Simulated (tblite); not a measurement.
**Geometry relaxation of C3H9NOSi (part 1 of 4)**

C3H9NOSi, SMILES C=N[SiH2]COC, computed with GFN2-xTB geometry optimisation, gas phase (tblite 0.8.0).

It belongs to a series of runs on one base structure; here: constitutional isomer.

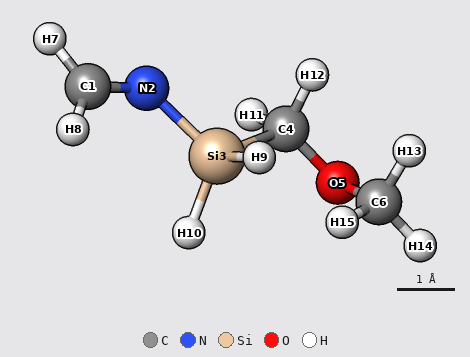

Fig. 1: The structure as given in the input (ball-and-stick view, seen at a tilt; atoms are numbered from 1 in the order of the input).

## The input
```
{"job": {"kind": "relax", "xc": "GFN2-xTB", "basis": "xTB"}, "charge": 0, "multiplicity": 1}
C      3.236800     0.021500    -0.213100
N      2.080000    -0.500600    -0.297700
Si     0.549500     0.314300    -0.417000
C     -0.772400    -0.999800    -0.575900
O     -2.010600    -0.538800    -0.921800
C     -2.450200     0.370400     0.023500
H      4.092100    -0.654200    -0.137700
H      3.434100     1.095800    -0.213600
H      0.238200     1.068800     0.809700
H      0.481300     1.268600    -1.525600
H     -0.399500    -1.711000    -1.354400
H     -0.760800    -1.541900     0.418800
H     -2.516900    -0.130700     1.030800
H     -3.454200     0.726100    -0.283800
H     -1.751700     1.219600     0.130100
```

The first line tells a small driver script what to run in tblite; the rest is the geometry in Å.

Run on 1 CPU thread, shared host.

Launched with:
```bash
OMP_NUM_THREADS=1 python <driver script> task.json out
```

## What the program printed
```
step      E/eV     max force
  0    -535.47069    2.575
  1    -535.58702    1.565
  2    -535.62318    0.639
  3    -535.64661    0.412
  4    -535.68284    0.343
  5    -535.69176    0.295
  6    -535.70605    0.256
  7    -535.71314    0.244
  8    -535.72126    0.191
  9    -535.72734    0.191
 10    -535.73285    0.200
 11    -535.73722    0.199
 12    -535.74097    0.144
 13    -535.74386    0.116
 14    -535.74636    0.123
 15    -535.74895    0.131
 16    -535.75165    0.126
 17    -535.75390    0.111
 18    -535.75543    0.089
 19    -535.75656    0.082
 20    -535.75758    0.075
 21    -535.75845    0.073
 22    -535.75922    0.088
 23    -535.76016    0.100
 24    -535.76159    0.121
 25    -535.76362    0.140
 26    -535.76593    0.144
 27    -535.76816    0.135
 28    -535.77017    0.100
 29    -535.77213    0.098
 30    -535.77395    0.099
 31    -535.77531    0.083
 32    -535.77663    0.087
 33    -535.77830    0.095
 34    -535.78018    0.118
 35    -535.78209    0.139
 36    -535.78379    0.119
 37    -535.78526    0.097
 38    -535.78682    0.091
 39    -535.78868    0.102
 40    -535.79056    0.235
 41    -535.79258    0.121
 42    -535.79520    0.133
 43    -535.79936    0.144
 44    -535.80300    0.193
 45    -535.81010    0.236
 46    -535.81394    0.314
 47    -535.82056    0.199
 48    -535.82696    0.285
 49    -535.83142    0.294
 50    -535.83690    0.223
 51    -535.84082    0.331
 52    -535.84476    0.138
 53    -535.84773    0.240
 54    -535.85075    0.274
 55    -535.85308    0.244
 56    -535.85703    0.204
 57    -535.85885    0.080
 58    -535.85919    0.175
 59    -535.86046    0.068
 60    -535.86095    0.061
 61    -535.86182    0.051
 62    -535.86205    0.034
 63    -535.86229    0.035
 64    -535.86245    0.029
 65    -535.86262    0.026
 66    -535.86274    0.024
 67    -535.86283    0.021
 68    -535.86291    0.024
 69    -535.86301    0.028
 70    -535.86311    0.023
 71    -535.86319    0.017
 72    -535.86324    0.020
 73    -535.86329    0.019
 74    -535.86335    0.022
 75    -535.86343    0.020
 76    -535.86351    0.018
 77    -535.86357    0.018
 78    -535.86361    0.016
 79    -535.86365    0.013
 80    -535.86368    0.013
 81    -535.86370    0.012
 82    -535.86372    0.010
 83    -535.86374    0.010
```

## Trajectory as extended XYZ (Å, eV, eV/Å), 53 of the 84 frames kept, from step=0 to step=83
```
15
Properties=species:S:1:pos:R:3:forces:R:3 step=0 energy=-535.47069
C     3.2368    0.0215   -0.2131   -1.2810  -0.8330  -0.1100
N     2.0800   -0.5006   -0.2977    1.2050   0.6970   0.1650
Si    0.5495    0.3143   -0.4170    0.5440   0.8750   0.1250
C    -0.7724   -0.9998   -0.5759    1.9890  -1.6220   0.2030
O    -2.0106   -0.5388   -0.9218   -0.8810   0.1220  -0.4040
C    -2.4502    0.3704    0.0235   -0.8260   0.2990   0.7810
H     4.0921   -0.6542   -0.1377   -0.1260   0.2280  -0.0110
H     3.4341    1.0958   -0.2136    0.0370  -0.1100  -0.0110
H     0.2382    1.0688    0.8097    0.4280   0.0440   0.0920
H     0.4813    1.2686   -1.5256    0.0500   0.0140  -0.0610
H    -0.3995   -1.7110   -1.3544   -0.6920   0.1880   0.5050
H    -0.7608   -1.5419    0.4188   -0.3780   0.0340  -0.7580
H    -2.5169   -0.1307    1.0308   -0.0840   0.3880  -0.5800
H    -3.4542    0.7261   -0.2838    0.5480  -0.1860   0.2010
H    -1.7517    1.2196    0.1301   -0.5320  -0.1370  -0.1350
15
Properties=species:S:1:pos:R:3:forces:R:3 step=2 energy=-535.62318
C     3.2313    0.0132   -0.2140   -0.5710  -0.1720  -0.0490
N     2.0827   -0.4921   -0.2952    0.5660   0.2660   0.1080
Si    0.5659    0.3363   -0.4135    0.0260   0.2390   0.0210
C    -0.7294   -1.0334   -0.5707   -0.1320   0.4690   0.0160
O    -2.0236   -0.5375   -0.9275    0.5500  -0.0890   0.3130
C    -2.4683    0.3758    0.0410    0.1440  -0.1620  -0.1670
H     4.0878   -0.6473   -0.1380    0.0610   0.0030   0.0040
H     3.4349    1.0898   -0.2140    0.0510  -0.1210  -0.0160
H     0.2516    1.0708    0.8136    0.3590   0.1250   0.1860
H     0.4829    1.2697   -1.5283    0.0450   0.1030  -0.1400
H    -0.4173   -1.7116   -1.3448   -0.1810  -0.4920  -0.2230
H    -0.7716   -1.5437    0.3989   -0.1930  -0.3210  -0.1250
H    -2.5205   -0.1205    1.0170   -0.1720   0.0710   0.0810
H    -3.4427    0.7222   -0.2784   -0.1750   0.0370   0.0430
H    -1.7682    1.2162    0.1263   -0.3760   0.0440  -0.0530
15
Properties=species:S:1:pos:R:3:forces:R:3 step=3 energy=-535.64661
C     3.2291    0.0127   -0.2143   -0.2660  -0.1120  -0.0220
N     2.0843   -0.4896   -0.2938    0.2760   0.1480   0.0800
Si    0.5688    0.3420   -0.4127   -0.0130   0.1420   0.0150
C    -0.7274   -1.0300   -0.5698    0.0400   0.2490  -0.0860
O    -2.0161   -0.5389   -0.9233    0.3250  -0.0240   0.1780
C    -2.4680    0.3740    0.0406    0.0520  -0.1340  -0.1650
H     4.0878   -0.6462   -0.1381    0.0490  -0.0040   0.0030
H     3.4357    1.0868   -0.2143    0.0620  -0.0440  -0.0190
H     0.2584    1.0729    0.8167    0.3430   0.1350   0.1840
H     0.4837    1.2714   -1.5307    0.0450   0.1080  -0.1330
H    -0.4219   -1.7190   -1.3471   -0.1970  -0.3070  -0.0770
H    -0.7756   -1.5486    0.3947   -0.1390  -0.2960  -0.0740
H    -2.5234   -0.1182    1.0165   -0.1600   0.0380   0.1310
H    -3.4441    0.7224   -0.2771   -0.1380  -0.0130   0.0190
H    -1.7757    1.2164    0.1250   -0.2790   0.1140  -0.0340
15
Properties=species:S:1:pos:R:3:forces:R:3 step=5 energy=-535.69176
C     3.2274    0.0101   -0.2149    0.1780   0.0340   0.0270
N     2.0850   -0.4811   -0.2871   -0.1090  -0.0560   0.0180
Si    0.5780    0.3647   -0.4096   -0.1150  -0.0940  -0.0090
C    -0.7072   -1.0249   -0.5715   -0.0120  -0.2030  -0.0300
O    -1.9919   -0.5410   -0.9116   -0.1620   0.1020  -0.1980
C    -2.4717    0.3652    0.0369   -0.0790   0.0320   0.0210
H     4.0892   -0.6429   -0.1380    0.0600  -0.0890   0.0080
H     3.4418    1.0786   -0.2164    0.0860   0.1210  -0.0350
H     0.2970    1.0863    0.8353    0.2560   0.1180   0.0880
H     0.4888    1.2817   -1.5438    0.0400   0.0630  -0.0260
H    -0.4475   -1.7477   -1.3507   -0.0460   0.0860   0.0750
H    -0.7922   -1.5756    0.3766    0.1100  -0.1110   0.0120
H    -2.5399   -0.1093    1.0207   -0.0850  -0.0270   0.1260
H    -3.4516    0.7184   -0.2736   -0.0890  -0.1770  -0.1010
H    -1.8095    1.2254    0.1201   -0.0330   0.2030   0.0240
15
Properties=species:S:1:pos:R:3:forces:R:3 step=6 energy=-535.70605
C     3.2306    0.0093   -0.2143    0.0550   0.0270   0.0180
N     2.0841   -0.4786   -0.2831    0.0470   0.0300   0.0060
Si    0.5768    0.3711   -0.4087   -0.0470  -0.1060   0.0110
C    -0.7001   -1.0301   -0.5722   -0.2300  -0.1130   0.0070
O    -1.9875   -0.5379   -0.9149   -0.1150   0.1070  -0.0500
C    -2.4759    0.3625    0.0364   -0.0800   0.1100   0.0810
H     4.0928   -0.6456   -0.1376    0.0070  -0.0620   0.0100
H     3.4482    1.0801   -0.2188    0.0680   0.0350  -0.0390
H     0.3250    1.0973    0.8472    0.2000   0.0520  -0.0320
H     0.4928    1.2890   -1.5508    0.0260  -0.0130   0.0740
H    -0.4603   -1.7577   -1.3502    0.0620   0.1030  -0.0070
H    -0.7948   -1.5922    0.3688    0.1320  -0.0280   0.0390
H    -2.5508   -0.1065    1.0280   -0.0190   0.0020  -0.0460
H    -3.4593    0.7093   -0.2764   -0.0510  -0.2070  -0.1050
H    -1.8261    1.2379    0.1189   -0.0560   0.0620   0.0330
15
Properties=species:S:1:pos:R:3:forces:R:3 step=8 energy=-535.72126
C     3.2370    0.0104   -0.2126   -0.0420   0.0090  -0.0090
N     2.0870   -0.4741   -0.2789    0.1170   0.0840  -0.0120
Si    0.5719    0.3688   -0.4071    0.0810  -0.0540   0.0390
C    -0.7081   -1.0388   -0.5723   -0.1320   0.1160   0.0420
O    -1.9905   -0.5279   -0.9201   -0.0080   0.0150   0.1750
C    -2.4841    0.3659    0.0390   -0.0660   0.0650   0.0160
H     4.0968   -0.6525   -0.1364   -0.0590   0.0140   0.0160
H     3.4592    1.0839   -0.2238    0.0490  -0.0820  -0.0360
H     0.3657    1.1114    0.8564    0.1120  -0.0350  -0.1460
H     0.4983    1.2949   -1.5522   -0.0010  -0.1020   0.1610
H    -0.4685   -1.7612   -1.3513    0.0720   0.0730  -0.0950
H    -0.7889   -1.6106    0.3647    0.0100   0.0420   0.0210
H    -2.5628   -0.1041    1.0331    0.0340   0.0350  -0.1560
H    -3.4718    0.6871   -0.2865   -0.0560  -0.1190  -0.0520
H    -1.8458    1.2548    0.1203   -0.1100  -0.0610   0.0360
15
Properties=species:S:1:pos:R:3:forces:R:3 step=10 energy=-535.73285
C     3.2432    0.0127   -0.2118    0.0030  -0.0100  -0.0290
N     2.0932   -0.4677   -0.2770    0.0220  -0.0270  -0.0220
Si    0.5723    0.3613   -0.4035    0.0910  -0.0030   0.0320
C    -0.7207   -1.0398   -0.5702    0.1520   0.1250   0.0330
O    -1.9964   -0.5194   -0.9151    0.0420  -0.1060   0.0930
C    -2.4955    0.3726    0.0412   -0.0510  -0.0500  -0.0730
H     4.0963   -0.6574   -0.1342   -0.0160   0.0190   0.0270
H     3.4715    1.0832   -0.2302    0.0530  -0.0350  -0.0310
H     0.4034    1.1197    0.8532    0.0230  -0.0420  -0.0960
H     0.5023    1.2923   -1.5419   -0.0210  -0.0890   0.1070
H    -0.4695   -1.7551   -1.3567   -0.0130   0.1270  -0.0340
H    -0.7829   -1.6207    0.3641   -0.0920   0.0730  -0.0180
H    -2.5695   -0.1010    1.0286    0.0070   0.0090  -0.0070
H    -3.4860    0.6619   -0.2984   -0.1030   0.0120   0.0000
H    -1.8663    1.2654    0.1243   -0.0980  -0.0030   0.0170
15
Properties=species:S:1:pos:R:3:forces:R:3 step=11 energy=-535.73722
C     3.2458    0.0134   -0.2122    0.0400  -0.0180  -0.0300
N     2.0962   -0.4656   -0.2769   -0.0110  -0.0920  -0.0240
Si    0.5755    0.3586   -0.4011    0.0580  -0.0010   0.0200
C    -0.7219   -1.0371   -0.5684    0.1860   0.0680   0.0240
O    -1.9975   -0.5188   -0.9102    0.0370  -0.1090  -0.0100
C    -2.5017    0.3743    0.0406   -0.0440  -0.0820  -0.0710
H     4.0954   -0.6586   -0.1326    0.0300  -0.0050   0.0300
H     3.4777    1.0815   -0.2336    0.0510   0.0130  -0.0320
H     0.4190    1.1217    0.8490   -0.0130  -0.0130  -0.0220
H     0.5033    1.2886   -1.5347   -0.0250  -0.0450   0.0390
H    -0.4703   -1.7493   -1.3598   -0.0270   0.1480   0.0050
H    -0.7831   -1.6226    0.3632   -0.0850   0.0700  -0.0140
H    -2.5717   -0.0992    1.0258   -0.0200  -0.0090   0.0770
H    -3.4939    0.6521   -0.3030   -0.0980   0.0400   0.0140
H    -1.8773    1.2690    0.1263   -0.0800   0.0350  -0.0060
15
Properties=species:S:1:pos:R:3:forces:R:3 step=13 energy=-535.74386
C     3.2511    0.0129   -0.2145    0.0670  -0.0340  -0.0200
N     2.1022   -0.4669   -0.2776    0.0230  -0.1120  -0.0210
Si    0.5839    0.3557   -0.3961    0.0220   0.0080   0.0100
C    -0.7155   -1.0301   -0.5640    0.0160  -0.0210   0.0120
O    -1.9960   -0.5226   -0.9035   -0.0010   0.0080  -0.0990
C    -2.5139    0.3725    0.0372   -0.0310  -0.0620   0.0080
H     4.0965   -0.6610   -0.1285    0.0870  -0.0340   0.0270
H     3.4901    1.0792   -0.2409    0.0160   0.0220  -0.0350
H     0.4439    1.1254    0.8436   -0.0580   0.0370   0.0940
H     0.5037    1.2820   -1.5234   -0.0240   0.0370  -0.0750
H    -0.4731   -1.7341   -1.3648    0.0330   0.1050   0.0190
H    -0.7878   -1.6230    0.3604   -0.0070   0.0410   0.0270
H    -2.5776   -0.0963    1.0254   -0.0540  -0.0140   0.0840
H    -3.5109    0.6383   -0.3090   -0.0180   0.0090   0.0270
H    -1.9010    1.2761    0.1281   -0.0720   0.0090  -0.0580
15
Properties=species:S:1:pos:R:3:forces:R:3 step=14 energy=-535.74636
C     3.2543    0.0116   -0.2160    0.0540  -0.0420  -0.0130
N     2.1056   -0.4703   -0.2785    0.0530  -0.0630  -0.0160
Si    0.5879    0.3551   -0.3939    0.0260   0.0250   0.0120
C    -0.7121   -1.0273   -0.5619   -0.0800  -0.0130   0.0090
O    -1.9949   -0.5243   -0.9032   -0.0170   0.0720  -0.0640
C    -2.5193    0.3697    0.0358   -0.0270  -0.0260   0.0430
H     4.0993   -0.6628   -0.1261    0.0860  -0.0250   0.0200
H     3.4954    1.0787   -0.2446   -0.0070  -0.0180  -0.0360
H     0.4518    1.1277    0.8441   -0.0630   0.0350   0.1000
H     0.5031    1.2803   -1.5211   -0.0180   0.0440  -0.0850
H    -0.4735   -1.7256   -1.3665    0.0720   0.0500   0.0000
H    -0.7903   -1.6221    0.3599    0.0250   0.0230   0.0420
H    -2.5813   -0.0955    1.0277   -0.0520  -0.0090   0.0270
H    -3.5181    0.6336   -0.3104    0.0180  -0.0240   0.0290
H    -1.9123    1.2791    0.1271   -0.0710  -0.0290  -0.0700
15
Properties=species:S:1:pos:R:3:forces:R:3 step=16 energy=-535.75165
C     3.2646    0.0060   -0.2200    0.0070  -0.0530   0.0000
N     2.1160   -0.4804   -0.2813    0.0510   0.0740  -0.0010
Si    0.5979    0.3550   -0.3885    0.0210   0.0570   0.0110
C    -0.7104   -1.0208   -0.5569   -0.1130   0.0560  -0.0040
O    -1.9945   -0.5228   -0.9055   -0.0220   0.1110   0.0490
C    -2.5323    0.3631    0.0352   -0.0180   0.0460   0.0510
H     4.1105   -0.6678   -0.1200    0.0570   0.0070  -0.0020
H     3.5058    1.0758   -0.2549   -0.0340  -0.1060  -0.0320
H     0.4642    1.1341    0.8502   -0.0480  -0.0080   0.0410
H     0.5010    1.2788   -1.5204    0.0080   0.0100  -0.0320
H    -0.4689   -1.7045   -1.3700    0.0990  -0.0530  -0.0060
H    -0.7935   -1.6183    0.3620    0.0390  -0.0020   0.0210
H    -2.5921   -0.0948    1.0333   -0.0290  -0.0160  -0.0760
H    -3.5328    0.6214   -0.3119    0.0140  -0.0710   0.0240
H    -1.9399    1.2833    0.1211   -0.0330  -0.0530  -0.0440
15
Properties=species:S:1:pos:R:3:forces:R:3 step=18 energy=-535.75543
C     3.2749   -0.0012   -0.2230   -0.0080  -0.0340   0.0010
N     2.1250   -0.4846   -0.2835   -0.0360   0.0790   0.0190
Si    0.6062    0.3576   -0.3836   -0.0180   0.0430  -0.0010
C    -0.7141   -1.0132   -0.5536    0.0360   0.0550  -0.0110
O    -1.9963   -0.5153   -0.9056    0.0070   0.0150   0.0360
C    -2.5444    0.3607    0.0373   -0.0100   0.0370  -0.0090
H     4.1231   -0.6719   -0.1153    0.0240   0.0000  -0.0170
H     3.5127    1.0678   -0.2653    0.0010  -0.0700  -0.0270
H     0.4721    1.1387    0.8572   -0.0300  -0.0380  -0.0100
H     0.5001    1.2781   -1.5212    0.0300  -0.0130   0.0170
H    -0.4596   -1.6897   -1.3718    0.0350  -0.0400   0.0530
H    -0.7934   -1.6153    0.3645    0.0130   0.0190  -0.0380
H    -2.6026   -0.0959    1.0341   -0.0050  -0.0340  -0.0420
H    -3.5450    0.6067   -0.3122   -0.0570  -0.0520   0.0090
H    -1.9633    1.2854    0.1144    0.0200   0.0300   0.0190
15
Properties=species:S:1:pos:R:3:forces:R:3 step=19 energy=-535.75656
C     3.2780   -0.0042   -0.2237   -0.0070  -0.0200  -0.0020
N     2.1267   -0.4834   -0.2835   -0.0590   0.0370   0.0260
Si    0.6082    0.3597   -0.3821   -0.0280   0.0260  -0.0050
C    -0.7146   -1.0098   -0.5530    0.0760   0.0300  -0.0060
O    -1.9967   -0.5123   -0.9045    0.0170  -0.0230  -0.0060
C    -2.5483    0.3613    0.0379   -0.0060   0.0150  -0.0280
H     4.1274   -0.6731   -0.1144    0.0050  -0.0160  -0.0180
H     3.5148    1.0634   -0.2691    0.0260  -0.0230  -0.0260
H     0.4742    1.1393    0.8593   -0.0290  -0.0330  -0.0090
H     0.5008    1.2777   -1.5212    0.0320  -0.0040   0.0160
H    -0.4561   -1.6868   -1.3710    0.0070  -0.0130   0.0670
H    -0.7928   -1.6143    0.3641    0.0080   0.0320  -0.0430
H    -2.6060   -0.0969    1.0330    0.0020  -0.0330  -0.0070
H    -3.5500    0.6006   -0.3121   -0.0660  -0.0330   0.0040
H    -1.9699    1.2868    0.1129    0.0220   0.0570   0.0370
15
Properties=species:S:1:pos:R:3:forces:R:3 step=21 energy=-535.75845
C     3.2819   -0.0101   -0.2252   -0.0110   0.0130  -0.0080
N     2.1268   -0.4799   -0.2819   -0.0310  -0.0360   0.0400
Si    0.6102    0.3650   -0.3800   -0.0140   0.0010  -0.0060
C    -0.7118   -1.0025   -0.5522    0.0390  -0.0140   0.0020
O    -1.9959   -0.5086   -0.9034    0.0220  -0.0240  -0.0570
C    -2.5549    0.3626    0.0376    0.0050  -0.0250  -0.0270
H     4.1342   -0.6761   -0.1141   -0.0490  -0.0420  -0.0200
H     3.5198    1.0552   -0.2768    0.0570   0.0380  -0.0260
H     0.4751    1.1384    0.8625   -0.0310  -0.0070   0.0150
H     0.5037    1.2773   -1.5208    0.0290   0.0310  -0.0070
H    -0.4496   -1.6831   -1.3662   -0.0090   0.0120   0.0370
H    -0.7915   -1.6106    0.3615    0.0140   0.0370   0.0050
H    -2.6112   -0.1003    1.0305    0.0170  -0.0080   0.0130
H    -3.5610    0.5891   -0.3114   -0.0150  -0.0090  -0.0010
H    -1.9801    1.2915    0.1123   -0.0230   0.0330   0.0420
15
Properties=species:S:1:pos:R:3:forces:R:3 step=22 energy=-535.75922
C     3.2827   -0.0125   -0.2261   -0.0150   0.0230  -0.0090
N     2.1260   -0.4792   -0.2802    0.0000  -0.0370   0.0430
Si    0.6106    0.3674   -0.3794    0.0050  -0.0010  -0.0040
C    -0.7095   -0.9995   -0.5518   -0.0070  -0.0180   0.0030
O    -1.9948   -0.5079   -0.9043    0.0180   0.0030  -0.0460
C    -2.5570    0.3625    0.0366    0.0080  -0.0300  -0.0130
H     4.1357   -0.6783   -0.1147   -0.0730  -0.0440  -0.0210
H     3.5229    1.0526   -0.2805    0.0530   0.0320  -0.0270
H     0.4732    1.1373    0.8641   -0.0290   0.0050   0.0220
H     0.5056    1.2779   -1.5209    0.0280   0.0420  -0.0130
H    -0.4469   -1.6816   -1.3631   -0.0020   0.0020   0.0030
H    -0.7906   -1.6075    0.3606    0.0170   0.0300   0.0380
H    -2.6125   -0.1021    1.0297    0.0240   0.0040  -0.0030
H    -3.5656    0.5848   -0.3107    0.0220  -0.0070  -0.0040
H    -1.9840    1.2940    0.1132   -0.0500  -0.0040   0.0310
15
Properties=species:S:1:pos:R:3:forces:R:3 step=24 energy=-535.76159
C     3.2839   -0.0176   -0.2292   -0.0150   0.0230  -0.0070
N     2.1238   -0.4791   -0.2721    0.0580   0.0300   0.0370
Si    0.6120    0.3744   -0.3780    0.0400   0.0100   0.0080
C    -0.7041   -0.9916   -0.5507   -0.0840  -0.0050   0.0020
O    -1.9906   -0.5049   -0.9098    0.0070   0.0670   0.0180
C    -2.5622    0.3601    0.0331    0.0080  -0.0230   0.0240
H     4.1344   -0.6878   -0.1179   -0.0920  -0.0360  -0.0160
H     3.5350    1.0465   -0.2933    0.0100  -0.0230  -0.0300
H     0.4640    1.1343    0.8700   -0.0160   0.0220   0.0140
H     0.5133    1.2828   -1.5221    0.0270   0.0450   0.0030
H    -0.4382   -1.6775   -1.3542    0.0140  -0.0370  -0.0750
H    -0.7867   -1.5962    0.3617    0.0060   0.0110   0.0920
H    -2.6141   -0.1074    1.0265    0.0370   0.0080  -0.0400
H    -3.5765    0.5721   -0.3092    0.0870  -0.0090  -0.0180
H    -1.9984    1.2998    0.1177   -0.0870  -0.0830  -0.0120
```

Cost: the GFN2-xTB geometry optimisation behind this (15 atoms in its input) took 0.79 s (wall time) on one thread of Arm Neoverse N1, with a peak memory of 0.18 GiB. The machine was shared, so the time is rough.
